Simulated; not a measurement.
# Simulated STM of Ru(0001)-c(4x2)-Co, fcc site, part 3 of 3

Wanted: filled- and empty-state images of Ru(0001)-c(4x2)-Co, fcc site.

Plane-wave DFT, PBE, built-in PAW (the session's first sound run).

So far, work function, upper face (eV): step 2 (relaxing the slab) 3.86; step 3 (band densities for the images) 3.85.

### 4. The same run with other settings

Level of this step: plane-wave DFT, PBE, built-in PAW; Tersoff-Hamann images.

A run with a changed input: it repeats the earlier run that gave the images with kpoints.mp_grid.grid from [12, 14, 1] to [3, 3, 1]; its output block differs too.

Contents of input.yaml:

```yaml
crystal:
  lattice:
    - [5.4, 0.0, 0.0]
    - [0.0, 4.6765371804, 0.0]
    - [0.0, 0.0, 25.7096140864]
  atoms:
    - { symbol: Ru, position: [0.0, 0.33333333, 0.33061562] }
    - { symbol: Ru, position: [0.25, 0.83333333, 0.33061562] }
    - { symbol: Ru, position: [0.5, 0.33333333, 0.33061562] }
    - { symbol: Ru, position: [0.75, 0.83333333, 0.33061562] }
    - { symbol: Ru, position: [0.0, 0.0, 0.4137907307] }
    - { symbol: Ru, position: [0.25, 0.5, 0.4137907307] }
    - { symbol: Ru, position: [0.5, 0.0, 0.4137907307] }
    - { symbol: Ru, position: [0.75, 0.5, 0.4137907307] }
    - { symbol: Ru, position: [0.0004898965, 0.3331864299, 0.4981008159] }
    - { symbol: Ru, position: [0.25, 0.8356577566, 0.4969491571] }
    - { symbol: Ru, position: [0.4995101035, 0.3331864299, 0.4981008159] }
    - { symbol: Ru, position: [0.75, 0.8297070508, 0.4961681881] }
    - { symbol: Ru, position: [-0.0106742206, -0.0065347308, 0.5797065503] }
    - { symbol: Ru, position: [0.25, 0.5139846996, 0.5815394929] }
    - { symbol: Ru, position: [0.5106742206, -0.0065347308, 0.5797065503] }
    - { symbol: Ru, position: [0.75, 0.5028881342, 0.5790492707] }
    - { symbol: Co, position: [0.25, 0.149837276, 0.6488964534], spin: 2.0 }
magnetization:
  spin_polarized: true
kpoints:
  mp_grid: { grid: [3, 3, 1] }
hamiltonian:
  xc: pbe
scf:
  occupations: { method: fermi_dirac, width: 0.05 }
  convergence: { dr2_threshold: 1.0e-09 }
  n_extra_bands: 33
efield:
  axis: 3
  dipole_correction: true
  ramp_position: 0.97
  ramp_width: 0.06
output:
  band_densities: [{ e_range: [-0.7, 0] }, { e_range: [0, 0.7] }]
  write_potential: true
  write_density: true
  volumetric_format: npy
```

Command:

```console
dft run input.yaml --threads 4 --pin off --max-ram 12288MiB --backend cpu --events-out ev --progress --plain --runs-dir out
```

Numbers of over 12 decimals in the logs are rounded to 6 here.

The log of the run:

```text
[...]
Crystal: 17 atoms, lattice volume = 649.253 Å³
Basis set: ecut = 420 eV, 12605 PW (Γ)
Bands: 170, of which v1, the nominal top of the filled ones, is band 137 counted from 1 (136 counted from 0)
Symmetry: 2 space group operations
k-points: 4 of 9 (time reversal used)
[...]
Starting moments: Σ|m| = 2 μB on 1 of 17 sites
[...]
SCF iter   1: F=—  HF=-99184.880012 eV  |F-HF|=—  |Δ(HF+E_count)|=         —  Δρ=3.54e-2 (↑3.54e-2 ↓3.48e-2)  dr2=4.47e1  dr2_m=1.76e-1  M=1.997 μB ∫|m|=2.623 μB  β_m=1.00  ethr=3.10e-3  p=0.000 e·Å  D=2.39e-7 V/Å  ΔV_dip=-0.00 eV  dr2_dipole=1.04e0  V_vac-E_F(+/−)=5.88/5.88 eV  ⟨swp⟩=7.8  Hψ=5670  notcnv=0  defer=16
[...]
SCF iter  21: F=-99175.296677 eV  HF=-99175.296677 eV  |F-HF|=1.59e-9  |Δ(HF+E_count)|=   1.09e-9  Δρ=1.30e-7 (↑7.41e-8 ↓1.30e-7)  dr2=2.09e-10  dr2_m=2.33e-11  M=2.254 μB ∫|m|=3.061 μB  ethr=1.00e-12  p=0.167 e·Å  D=4.65e-2 V/Å  ΔV_dip=-1.20 eV  dr2_dipole=4.74e-12  V_vac-E_F(+/−)=3.79/4.99 eV  ⟨swp⟩=11.9  Hψ=5704  notcnv=0
SCF 1 converged in 21 iterations: F = -99175.296677 eV  dr2 = 2.09e-10
[...]
SCF converged after 21 iterations
Magnetization: 2.2538 μB (137.6269 up, 135.3731 down)
Absolute magnetization: 3.0639 μB (∫|ρ↑−ρ↓|, with the PAW one-centre terms)
[...]
Per-site moments (μB) at R_I (Å): [(0.025818, 1.091587), (0.00228893, 1.091587), (0.025818, 1.091587), (0.031683, 1.091587), (0.00482941, 1.086857), (-0.00610832, 1.091587), (0.00482941, 1.086857), (0.0030091, 1.080631), (-0.010030, 1.074931), (-0.047847, 1.090132), (-0.010030, 1.074931), (-0.053929, 1.080631), (0.141638, 0.983145), (0.159430, 1.001865), (0.141638, 0.983145), (-0.123266, 1.074931), (1.824163, 0.983145)]
Free energy (F): -99175.296677 eV
[...]
Internal energy: -99175.133745 eV  (E = F + TS)
E sigma→0 (E₀):  -99175.215211 eV
Entropy (-TS):   -0.162932 eV (-9.584 meV/atom)
Fermi energy:    5.412546 eV
Dipole field:    D = 0.046492 V/Å  (p = 0.166812 e·Å, saw-weighted, corrected)
Work function:   Φ+ = 3.7929 eV   Φ− = 4.9881 eV
[...]
--- Band table (eV; the first three rows and the last of 8) ---
  k-point 0 ↑: bands = [... 133 lower, 5.3226, 5.3517, 5.5088, 5.5091, 5.5322, 5.5426, 5.6209, 5.6984, ... 29 higher]
  k-point 1 ↑: bands = [... 133 lower, 5.3361, 5.3771, 5.4129, 5.6025, 5.6871, 5.7514, 5.8865, 5.9146, ... 29 higher]
  k-point 2 ↑: bands = [... 133 lower, 4.6578, 4.8225, 4.8302, 4.8878, 5.0166, 5.1576, 5.4470, 5.5909, ... 29 higher]
  k-point 3 ↓: bands = [... 133 lower, 5.1672, 5.1964, 5.3598, 5.4315, 5.4838, 5.5956, 5.6562, 5.7015, ... 29 higher]
--- Band densities, each state counted as filled ---
  window                                       electrons  max residual (eV)  cut levels
  e_range: [-0.7, 0]                 6.777778 + 7.000000             3.5e-6           0
  e_range: [0, 0.7]                  7.333333 + 8.333333             2.8e-4           0
```

It took 89 s on 4 threads of Arm Neoverse V2, shared host; peak memory 2.6 GiB; 5.5 min of CPU time.

```
                                                     quantity  this run  earlier run  difference
                               work function, upper face (eV)     3.793        3.854      -0.061
                               work function, lower face (eV)     4.988        5.077      -0.089
                                dipole along the normal (e·Å)    0.1668       0.1707     -0.0039
                                            total moment (μB)     2.254        2.167       0.087
                               decay constant at -0.7 V (Å⁻¹)     1.149        1.156     -0.0063
               corrugation at -0.7 V, setpoint from 2.5 Å (Å)     1.173        1.137       0.036
corrugation at -0.7 V, setpoint from 2.5 Å, polarised tip (Å)     1.227        1.195       0.032
                               decay constant at +0.7 V (Å⁻¹)     1.023        1.019      0.0037
```

What moves beyond 0.01 in its unit (for the dipole 0.5 % and 5e-5 e·Å, for corrugations under 0.1 Å a tenth of their size): work function, lower face (-0.0887 eV), work function, upper face (-0.0608 eV), dipole along the normal (-0.0039 e·Å), total moment (+0.0866 μB) and corrugation at -0.7 V, setpoint from 2.5 Å (+0.0358 Å), among others.

The change shows in the results, which are not taken further.

### 5. A changed input: basis.xc_grid = 3

Another changed input: it repeats the earlier run that gave the images with basis.xc_grid to 3; its output block differs too.

Changes to input.yaml since step 4:

```diff
@@ -26,3 +26,3 @@
 kpoints:
-  mp_grid: { grid: [3, 3, 1] }
+  mp_grid: { grid: [12, 14, 1] }
 hamiltonian:
@@ -43 +43,3 @@
   volumetric_format: npy
+basis:
+  xc_grid: 3
```

The log of the run:

```text
[...]
Crystal: 17 atoms, lattice volume = 649.253 Å³
Basis set: ecut = 420 eV, 12605 PW (Γ), exchange–correlation on 120×96×540 points (27 copies of the dense FFT grid, shifted against one another)
Bands: 170, of which v1, the nominal top of the filled ones, is band 137 counted from 1 (136 counted from 0)
Symmetry: 2 space group operations
k-points: 56 of 168 (time reversal used)
[...]
Starting moments: Σ|m| = 2 μB on 1 of 17 sites
[...]
SCF iter   1: F=—  HF=-99185.143637 eV  |F-HF|=—  |Δ(HF+E_count)|=         —  Δρ=3.52e-2 (↑3.52e-2 ↓3.50e-2)  dr2=4.50e1  dr2_m=2.03e-1  M=2.163 μB ∫|m|=2.573 μB  β_m=1.00  ethr=3.10e-3  p=0.000 e·Å  D=2.39e-7 V/Å  ΔV_dip=-0.00 eV  dr2_dipole=7.72e-1  V_vac-E_F(+/−)=5.93/5.93 eV  ⟨swp⟩=7.8  Hψ=77189  notcnv=0  defer=392
[...]
SCF iter  19: F=-99175.564656 eV  HF=-99175.564656 eV  |F-HF|=5.82e-10  |Δ(HF+E_count)|=  6.40e-10  Δρ=1.45e-7 (↑9.67e-8 ↓1.45e-7)  dr2=2.49e-10  dr2_m=2.86e-11  M=2.167 μB ∫|m|=2.968 μB  ethr=1.00e-12  p=0.171 e·Å  D=4.76e-2 V/Å  ΔV_dip=-1.22 eV  dr2_dipole=1.05e-11  V_vac-E_F(+/−)=3.85/5.08 eV  ⟨swp⟩=11.4  Hψ=69567  notcnv=0
SCF 1 converged in 19 iterations: F = -99175.564656 eV  dr2 = 2.49e-10
[...]
SCF converged after 19 iterations
Magnetization: 2.1672 μB (137.5836 up, 135.4164 down)
Absolute magnetization: 2.9689 μB (∫|ρ↑−ρ↓|, with the PAW one-centre terms)
[...]
Per-site moments (μB) at R_I (Å): [(0.023063, 1.091587), (-0.015417, 1.091587), (0.023063, 1.091587), (0.00446207, 1.091587), (0.013596, 1.086857), (-0.00820555, 1.091587), (0.013596, 1.086857), (-0.00150011, 1.080631), (-0.022673, 1.074931), (-0.039348, 1.090132), (-0.022673, 1.074931), (-0.043562, 1.080631), (0.138690, 0.983145), (0.128406, 1.001865), (0.138690, 0.983145), (-0.109307, 1.074931), (1.822996, 0.983145)]
Free energy (F): -99175.564656 eV
[...]
Internal energy: -99175.387213 eV  (E = F + TS)
E sigma→0 (E₀):  -99175.475935 eV
Entropy (-TS):   -0.177443 eV (-10.438 meV/atom)
Fermi energy:    5.353760 eV
Dipole field:    D = 0.047582 V/Å  (p = 0.170725 e·Å, saw-weighted, corrected)
Work function:   Φ+ = 3.8538 eV   Φ− = 5.0771 eV
[...]
--- Band table (eV; the first three rows and the last of 112) ---
  k-point 0 ↑: bands = [... 133 lower, 5.3050, 5.3386, 5.4870, 5.4881, 5.5075, 5.5263, 5.5991, 5.6798, ... 29 higher]
  k-point 1 ↑: bands = [... 133 lower, 5.3653, 5.3713, 5.4528, 5.4815, 5.5057, 5.5252, 5.6220, 5.6799, ... 29 higher]
  k-point 2 ↑: bands = [... 133 lower, 5.2124, 5.2614, 5.4405, 5.4805, 5.5858, 5.5900, 5.6405, 5.7107, ... 29 higher]
  k-point 55 ↓: bands = [... 133 lower, 5.1747, 5.2482, 5.2506, 5.3214, 5.4271, 5.4281, 5.6266, 5.7680, ... 29 higher]
--- Band densities, each state counted as filled ---
  window                                       electrons  max residual (eV)  cut levels
  e_range: [-0.7, 0]                 6.630952 + 7.392857             2.9e-6           0
  e_range: [0, 0.7]                  6.916667 + 8.107143             4.8e-4           0
```

Run time: 19 min. Hardware: 4 threads; peak memory 11 GiB.

This step gave:

- energy at zero smearing: -99175.4759 eV
- decay constant at -0.7 V: 1.153 Å⁻¹
- decay constant at +0.7 V: 1.016 Å⁻¹

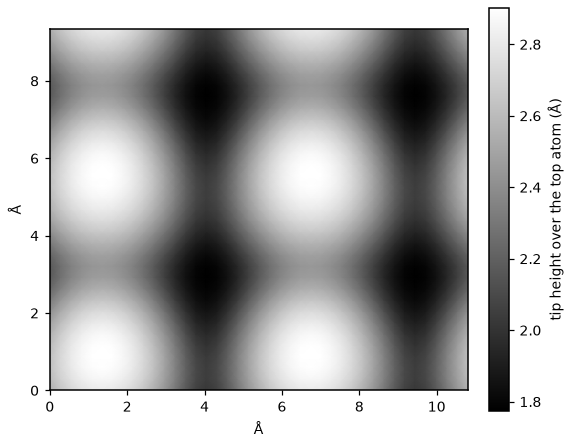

Tip height over the top atom over a1 and a2. Constant current at the density 1.837e-04 e/Å^3, sample bias -0.7 V. The cell is repeated, with its origin at the lower left corner.

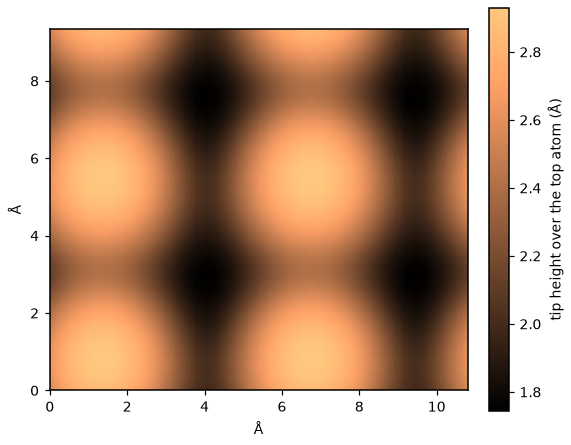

Tip height over the top atom over a1 and a2. Constant current at the density 1.966e-04 e/Å^3, sample bias -0.7 V, tip polarisation 0.4 along the up spin. The cell is repeated, with its origin at the lower left corner.

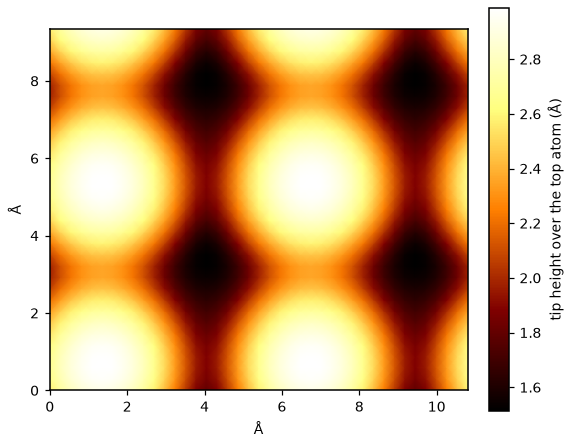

Tip height over the top atom over a1 and a2. Constant current at the density 3.614e-04 e/Å^3, sample bias +0.7 V, tip polarisation 0.4 along the up spin. The cell is repeated, with its origin at the lower left corner.

```
                                                     quantity  this run  earlier run  difference
                               work function, upper face (eV)     3.854        3.854      1.0e-4
                               work function, lower face (eV)     5.077        5.077      2.1e-4
                                dipole along the normal (e·Å)    0.1707       0.1707      1.5e-5
                                            total moment (μB)     2.167        2.167      1.0e-5
                               decay constant at -0.7 V (Å⁻¹)     1.153        1.156     -0.0028
               corrugation at -0.7 V, setpoint from 2.5 Å (Å)     1.140        1.137      0.0024
corrugation at -0.7 V, setpoint from 2.5 Å, polarised tip (Å)     1.197        1.195      0.0021
                               decay constant at +0.7 V (Å⁻¹)     1.016        1.019     -0.0030
corrugation at +0.7 V, setpoint from 2.5 Å, polarised tip (Å)     1.493        1.490      0.0027
```

Nothing in the table moves by 0.01 in its unit (for the dipole 0.5 % and 5e-5 e·Å).

### 6. Results

```yaml
work_function: 3.85 eV
filled_states_sample_bias_minus_0p2_v_setpoint_the_mean_density_at_2p5_a: corrugation 1.2 Å, highest over Co
filled_states_sample_bias_minus_0p2_v_setpoint_the_mean_density_at_4_a: corrugation 0.68 Å, highest over Co
filled_states_sample_bias_minus_0p7_v_setpoint_the_mean_density_at_2p5_a: corrugation 1.1 Å, highest over Co
filled_states_sample_bias_minus_0p7_v_setpoint_the_mean_density_at_4_a: corrugation 0.67 Å, highest over Co
filled_states_sample_bias_minus_1p5_v_setpoint_the_mean_density_at_2p5_a: corrugation 1.1 Å, highest over Co
filled_states_sample_bias_minus_1p5_v_setpoint_the_mean_density_at_4_a: corrugation 0.65 Å, highest over Co
empty_states_sample_bias_plus_0p2_v_setpoint_the_mean_density_at_2p5_a: corrugation 1.4 Å, highest over Co
empty_states_sample_bias_plus_0p2_v_setpoint_the_mean_density_at_4_a: corrugation 0.77 Å, highest over Co
empty_states_sample_bias_plus_0p7_v_setpoint_the_mean_density_at_4_a: corrugation 0.82 Å, highest over Co
empty_states_sample_bias_plus_1p5_v_setpoint_the_mean_density_at_4_a: corrugation 0.87 Å, highest over Co
```

In words: The bright spots lie over Co in the filled states and over Co in the empty states, with corrugations from 0.65 to 1.4 Å. Between 3 and 5 Å the density falls as exp(−2κz) with κ from 0.93 to 1.17 Å⁻¹, so the current drops by a factor of 6.5 to 10 per ångström. A spin-polarised tip changes the corrugation; over all biases run the largest change is from 1.1 to 1.2 Å. The Tersoff-Hamann model takes an s-wave tip and leaves out forces between tip and sample. Images nearer than 3 Å are at the edge of what it can describe. The in-plane cell was held at the value typed in, not relaxed. The magnetic order is the one reached from the typed start; other orders were not compared. Spin-orbit coupling is left out, which matters for the bands of elements this heavy.

[Logs are printed without paths, hosts, clocks, repeated set-up lines and the standing remarks that a program may print on its own settings, such as how far it seeks lower states.]

[Hosts, paths, dates, database ids (printed as entryN), source tags and the programs' standing remarks are cut or masked in the printed files.]
